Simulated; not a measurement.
# What other settings do to the phonons of (AlAs)2(MgSe)2 [001] superlattice, started as zinc blende, part 2 of 2

Aim: a phonon run on (AlAs)2(MgSe)2 [001] superlattice, started as zinc blende at the usual settings, then tests of other inputs against it.

DFT LDA, scalar-relativistic, plane waves, PAW.

So far: The starting structure; Modes at Γ.

The structure was built from a prototype and need not be the compound's stable phase.

## 2. Modes at Γ (continued)

Without the LO-TO term. Patterns of degenerate modes are one choice out of their space. The modes at Γ (shares of kinetic energy by element, %):

```tsv
mode	frequency (cm⁻¹)	symmetry	Al %	As %	Mg %	Se %
1	0.0	acoustic	13	37	12	38
2	0.0	acoustic	13	37	12	38
3	0.0	acoustic	13	37	12	38
4	52.5	B1	3	7	22	67
5	61.9	B2	8	18	18	57
6	66.2	B2	7	59	18	16
7	67.0	B1	12	35	15	38
8	84.0	B2	29	33	1	37
9	89.2	B1	25	68	3	4
10	124.3	A1	8	33	8	52
11	128.6	A1	8	36	8	48
12	189.6	A1	1	61	0	38
13	233.3	B1	0	0	76	24
14	245.3	B1	0	0	72	27
15	246.6	B2	72	0	0	28
16	290.5	B2	69	29	1	0
17	298.6	A1	5	7	73	15
18	312.4	B2	0	16	76	8
19	318.5	B2	1	9	75	15
20	332.9	A1	2	3	92	3
21	363.1	B1	74	26	0	0
22	367.7	A1	73	17	8	2
23	375.7	A1	89	7	0	3
24	378.7	B1	73	27	0	0
```

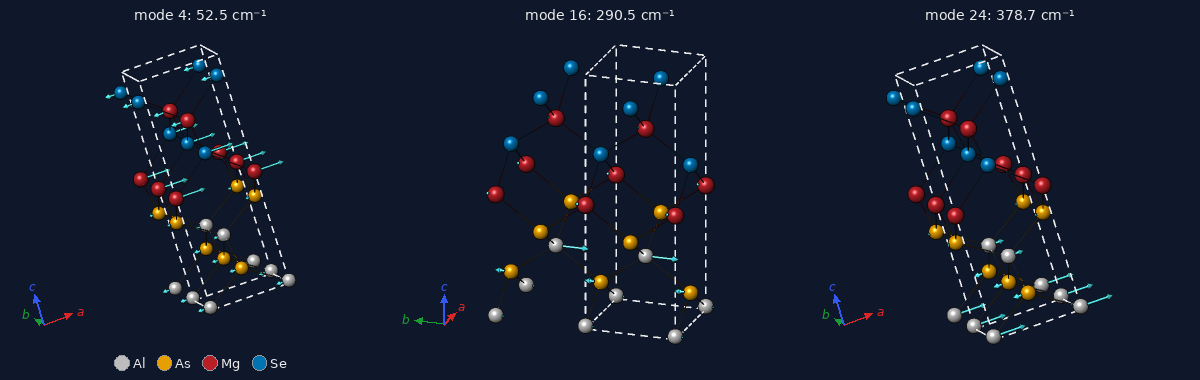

Displacement patterns of modes 4, 16 and 24 at Γ; arrows are exaggerated. 1×2×1 cells are drawn. Some periodic images of atoms are drawn too.

Before it was imposed, the acoustic sum rule was missed by 5.1e-5 eV/Å² and the charge sum rule by 0.024 e. Small misses are needed for a sound result but don't prove that mesh and cutoff are converged. The lowest optical mode is real, 52.5 cm⁻¹.

The log warns of the k mesh: “the force constants stand on the 8×8×4 k-mesh, whose period is 9.91 times the interband length at k = (0.0000, 0.0000, 0.0000), direct gap 0.690 eV, under 14: take them and everything formed from them as unconverged”.

## 3. Test: a typed displacement of 0.0005 Å

The change under test: a typed displacement of 0.0005 Å. A short step drowns in force noise and a long one picks up anharmonic terms. Against the base run the input also has finite displacements, to which this key belongs, in place of linear response, in the unit cell, no field response and no Raman tensors.

File input.yaml:

```yaml
crystal:
  lattice:
    - [2.8435487161, 2.8435487161, 0.0]
    - [-2.8900090882, 2.8900090882, 0.0]
    - [0.0, 0.0, 11.6294970999]
  atoms:
    - { symbol: Al, position: [0.0, 0.0, 0.0118009447] }
    - { symbol: Al, position: [0.5, 0.5, 0.2486696233] }
    - { symbol: As, position: [0.5, 0.0, 0.1245633128] }
    - { symbol: As, position: [0.0, 0.5, 0.3609339904] }
    - { symbol: Mg, position: [0.0, 0.0, 0.4879186837] }
    - { symbol: Mg, position: [0.5, 0.5, 0.749348789] }
    - { symbol: Se, position: [0.5, 0.0, 0.6280858711] }
    - { symbol: Se, position: [0.0, 0.5, 0.888678785] }
kpoints:
  mp_grid: { grid: [8, 8, 4] }
hamiltonian:
  xc: lda
scf:
  occupations: { method: fixed }
output:
  eigenvalues: true
phonons:
  method: fd
  supercell: [1, 1, 1]
  amplitude: 0.0005
```

The run is started by

```bash
dft run input.yaml --threads 4 --pin off --max-ram 14336MiB --backend cpu --events-out ev --progress --plain --runs-dir out
```

Numbers of over 12 decimals in the logs are rounded to 6 here.

The log of the run:

```text
[...]
Crystal: 8 atoms, lattice volume = 191.140 Å³
Basis set: ecut = 420 eV, 3751 PW (Γ)
Bands: 53, of which v1, the nominal top of the filled ones, is band 44 counted from 1 (43 counted from 0)
Symmetry: 4 space group operations
k-points: 75 of 256 (time reversal used)
[...]
SCF iter   1: F=—  HF=-25148.930669 eV  |F-HF|=—  |Δ(HF+E_count)|=         —  Δρ=4.98e-3  dr2=3.47e-2  ethr=1.77e-3  ⟨swp⟩=4.8  Hψ=12267  notcnv=0  defer=497
[...]
SCF iter  12: F=-25148.918172 eV  HF=-25148.918172 eV  |F-HF|=3.64e-12  |Δ(HF+E_count)|=  3.64e-12  Δρ=2.62e-8  dr2=2.35e-12  ethr=1.00e-12  ⟨swp⟩=12.7  Hψ=22919  notcnv=0
SCF 1 converged in 12 iterations: F = -25148.918172 eV  dr2 = 2.35e-12
[...]
Symmetry: 1 space group operations
k-points: 132 of 256 (time reversal used)
[...]
iter 1 solved again at ethr=2.31e-10 eV; its pass at ethr=3.10e-3 eV (dr2=2.03e-7 eV) is discarded
[...]
SCF iter   8: F=-25148.918171 eV  HF=-25148.918171 eV  |F-HF|=7.28e-12  |Δ(HF+E_count)|=  3.64e-12  Δρ=3.36e-9  dr2=3.35e-14  ethr=1.00e-12  ⟨swp⟩=4.1  Hψ=24512  notcnv=0
SCF 2 converged in 8 iterations: F = -25148.918171 eV  dr2 = 3.35e-14
[...]
SCF iter   4: F=-25148.918171 eV  HF=-25148.918171 eV  |F-HF|=1.09e-11  |Δ(HF+E_count)|=  7.28e-12  Δρ=2.53e-9  dr2=2.29e-14  ethr=1.00e-12  ⟨swp⟩=3.1  Hψ=26134  notcnv=0
SCF 3 converged in 4 iterations: F = -25148.918171 eV  dr2 = 2.29e-14
[...]
SCF iter   8: F=-25148.918171 eV  HF=-25148.918171 eV  |F-HF|=0.00e0  |Δ(HF+E_count)|=  3.64e-12  Δρ=2.66e-9  dr2=3.32e-14  ethr=1.00e-12  ⟨swp⟩=4.4  Hψ=24336  notcnv=0
SCF 4 converged in 8 iterations: F = -25148.918171 eV  dr2 = 3.32e-14
[...]
SCF iter   4: F=-25148.918171 eV  HF=-25148.918171 eV  |F-HF|=7.28e-12  |Δ(HF+E_count)|=    0.00e0  Δρ=3.74e-9  dr2=2.73e-14  ethr=1.00e-12  ⟨swp⟩=3.2  Hψ=26557  notcnv=0
SCF 5 converged in 4 iterations: F = -25148.918171 eV  dr2 = 2.73e-14
[...]
SCF iter   8: F=-25148.918171 eV  HF=-25148.918171 eV  |F-HF|=0.00e0  |Δ(HF+E_count)|=    0.00e0  Δρ=4.78e-9  dr2=5.05e-14  ethr=1.00e-12  ⟨swp⟩=5.1  Hψ=25807  notcnv=0
SCF 6 converged in 8 iterations: F = -25148.918171 eV  dr2 = 5.05e-14
[...]
SCF iter   4: F=-25148.918171 eV  HF=-25148.918171 eV  |F-HF|=0.00e0  |Δ(HF+E_count)|=    0.00e0  Δρ=3.51e-9  dr2=2.48e-14  ethr=1.00e-12  ⟨swp⟩=3.0  Hψ=25468  notcnv=0
SCF 7 converged in 4 iterations: F = -25148.918171 eV  dr2 = 2.48e-14
[...]
SCF iter   8: F=-25148.918171 eV  HF=-25148.918171 eV  |F-HF|=0.00e0  |Δ(HF+E_count)|=  7.28e-12  Δρ=2.34e-9  dr2=1.53e-14  ethr=1.00e-12  ⟨swp⟩=4.5  Hψ=22703  notcnv=0
SCF 8 converged in 8 iterations: F = -25148.918171 eV  dr2 = 1.53e-14
[...]
SCF iter   4: F=-25148.918171 eV  HF=-25148.918171 eV  |F-HF|=3.64e-12  |Δ(HF+E_count)|=    0.00e0  Δρ=4.51e-9  dr2=2.83e-14  ethr=1.00e-12  ⟨swp⟩=4.5  Hψ=24231  notcnv=0
SCF 9 converged in 4 iterations: F = -25148.918171 eV  dr2 = 2.83e-14
[...]
SCF iter   8: F=-25148.918170 eV  HF=-25148.918170 eV  |F-HF|=7.28e-12  |Δ(HF+E_count)|=    0.00e0  Δρ=3.07e-9  dr2=2.17e-14  ethr=1.00e-12  ⟨swp⟩=4.4  Hψ=24808  notcnv=0
SCF 10 converged in 8 iterations: F = -25148.918170 eV  dr2 = 2.17e-14
[...]
SCF iter   4: F=-25148.918171 eV  HF=-25148.918171 eV  |F-HF|=3.64e-12  |Δ(HF+E_count)|=  7.28e-12  Δρ=3.56e-9  dr2=2.62e-14  ethr=1.00e-12  ⟨swp⟩=3.2  Hψ=26165  notcnv=0
SCF 11 converged in 4 iterations: F = -25148.918171 eV  dr2 = 2.62e-14
[...]
SCF iter   7: F=-25148.918171 eV  HF=-25148.918171 eV  |F-HF|=3.64e-12  |Δ(HF+E_count)|=  3.64e-12  Δρ=1.02e-8  dr2=2.28e-13  ethr=1.00e-12  ⟨swp⟩=4.2  Hψ=31792  notcnv=0
SCF 12 converged in 7 iterations: F = -25148.918171 eV  dr2 = 2.28e-13
[...]
SCF iter   4: F=-25148.918171 eV  HF=-25148.918171 eV  |F-HF|=0.00e0  |Δ(HF+E_count)|=    0.00e0  Δρ=4.51e-9  dr2=2.61e-14  ethr=1.00e-12  ⟨swp⟩=4.9  Hψ=24444  notcnv=0
SCF 13 converged in 4 iterations: F = -25148.918171 eV  dr2 = 2.61e-14
[...]
SCF iter   8: F=-25148.918171 eV  HF=-25148.918171 eV  |F-HF|=0.00e0  |Δ(HF+E_count)|=  3.64e-12  Δρ=3.73e-9  dr2=4.21e-14  ethr=1.00e-12  ⟨swp⟩=5.0  Hψ=25588  notcnv=0
SCF 14 converged in 8 iterations: F = -25148.918171 eV  dr2 = 4.21e-14
[...]
SCF iter   4: F=-25148.918171 eV  HF=-25148.918171 eV  |F-HF|=7.28e-12  |Δ(HF+E_count)|=    0.00e0  Δρ=2.57e-9  dr2=1.99e-14  ethr=1.00e-12  ⟨swp⟩=3.3  Hψ=26179  notcnv=0
SCF 15 converged in 4 iterations: F = -25148.918171 eV  dr2 = 1.99e-14
[...]
SCF iter   8: F=-25148.918171 eV  HF=-25148.918171 eV  |F-HF|=0.00e0  |Δ(HF+E_count)|=  7.28e-12  Δρ=4.02e-9  dr2=5.48e-14  ethr=1.00e-12  ⟨swp⟩=5.0  Hψ=25122  notcnv=0
SCF 16 converged in 8 iterations: F = -25148.918171 eV  dr2 = 5.48e-14
[...]
SCF iter   4: F=-25148.918171 eV  HF=-25148.918171 eV  |F-HF|=0.00e0  |Δ(HF+E_count)|=    0.00e0  Δρ=3.81e-9  dr2=2.78e-14  ethr=1.00e-12  ⟨swp⟩=4.8  Hψ=24387  notcnv=0
SCF 17 converged in 4 iterations: F = -25148.918171 eV  dr2 = 2.78e-14
SCF converged after 12 iterations
Free energy (F): -25148.918172 eV
[...]
Internal energy: -25148.918172 eV  (E = F + TS)
E sigma→0 (E₀):  -25148.918172 eV
Fermi energy:    6.399394 eV
[...]
--- Forces (eV/Å), atoms counted from 1 ---
  atom   1  Al     0.00000000    -0.00000000    -0.00001685
  atom   2  Al     0.00000000     0.00000000     0.00034890
  atom   3  As    -0.00000000     0.00000000    -0.00021113
  atom   4  As    -0.00000000     0.00000000    -0.00029705
  atom   5  Mg     0.00000000     0.00000000     0.00006311
  atom   6  Mg     0.00000000    -0.00000000     0.00005390
  atom   7  Se    -0.00000000     0.00000000    -0.00004278
  atom   8  Se    -0.00000000    -0.00000000     0.00009024
  max |Σ_I F_I| component: 1.17e-5 eV/Å
--- Band table (eV; the first three rows and the last of 75) ---
  k-point 0: bands = [... 40 lower, 4.3903, 5.3168, 5.4643, 6.1950, 6.8854, 7.3780, 8.0200, 8.9225, ... 5 higher]
  k-point 1: bands = [... 40 lower, 4.5044, 4.9466, 5.4322, 6.1749, 7.0474, 7.6320, 8.0475, 8.6396, ... 5 higher]
  k-point 2: bands = [... 40 lower, 4.5120, 4.5839, 5.3971, 6.1546, 7.1399, 7.8789, 8.2019, 8.5854, ... 5 higher]
  k-point 74: bands = [... 40 lower, 3.3181, 3.4954, 4.1436, 4.3333, 8.0126, 8.1542, 8.5374, 8.8171, ... 5 higher]
--- Phonons: 16 displaced members + reference (amplitude 0.0005 Å, Σ member SCF iterations 95) ---
  symmetry images taken by strict's conditions (phonons.symmetry_images: auto; settled by no image being taken that strict refuses)
  ASR residual: 4.913e-4 → 0.000e0 eV/Å²; symmetrization residual: 9.122e-5 eV/Å²
  largest component of a force at the reference: 3.5e-4 eV/Å
[...]
density of states and harmonic sums: on the 15×15×6 q-mesh, interpolated from the force constants of a 1×1×1 supercell (no non-analytic term)
  largest difference from the sums on the solved wave vectors: F 2.93e-1 eV, S 5.51e-4 and C_V 2.58e-4 eV/K
  zero-point energy: 0.315434 eV/cell   skipped modes (ω ≤ 0): 3   left out of the sums: 9.26e-5 of the cell's modes: C_V's classical limit lies that fraction below 3 k_B per atom; for a crystal, a wire or a layer, F and S can be off by more, and a phonons.interpolated_qmesh denser along its periods is the remedy for the sampling
```

Elapsed: 3.1 min, on 4 threads of Intel Xeon Platinum 8559C (Emerald Rapids), shared host; peak memory 1.4 GiB; 12 min of CPU time.

Numbers from this step:

- sum-rule residual before enforcement: 4.91e-4 eV/Å²
- lowest optical zone-centre mode: 52.49 cm⁻¹

Without the LO-TO term. Patterns of degenerate modes are one choice out of their space. The modes at Γ (shares of kinetic energy by element, %):

(Unchanged from step 2.)

With finite displacements and a typed displacement of 0.0005 Å in place of linear response, the modes at Γ move by less than 0.1 cm⁻¹.

## 4. Results

```
highest optical mode at the zone centre (no LO-TO term), base                             : 379 cm⁻¹
lowest optical zone-centre mode, base                                                     : 52.5 cm⁻¹
highest optical mode at the zone centre (no LO-TO term), a typed displacement of 0.0005 Å : 379 cm⁻¹
lowest optical zone-centre mode, a typed displacement of 0.0005 Å                         : 52.5 cm⁻¹
```

**Reading.** With finite displacements and a typed displacement of 0.0005 Å in place of linear response, the modes at Γ move by less than 0.1 cm⁻¹. With the field response the log warns that the k mesh is coarse for the force constants too, so the frequencies may not be converged. The starting cell was built on a prototype and not taken from a measurement, so the phase need not exist. These are harmonic frequencies at zero temperature: anharmonic shifts, linewidths and thermal expansion are left out.

[Logs are printed without paths, hosts, clocks, repeated set-up lines and the standing remarks that a program may print on its own settings, such as how far it seeks lower states.]

[Hosts, paths, dates, database ids (printed as entryN), source tags and the programs' standing remarks are cut or masked in the printed files.]
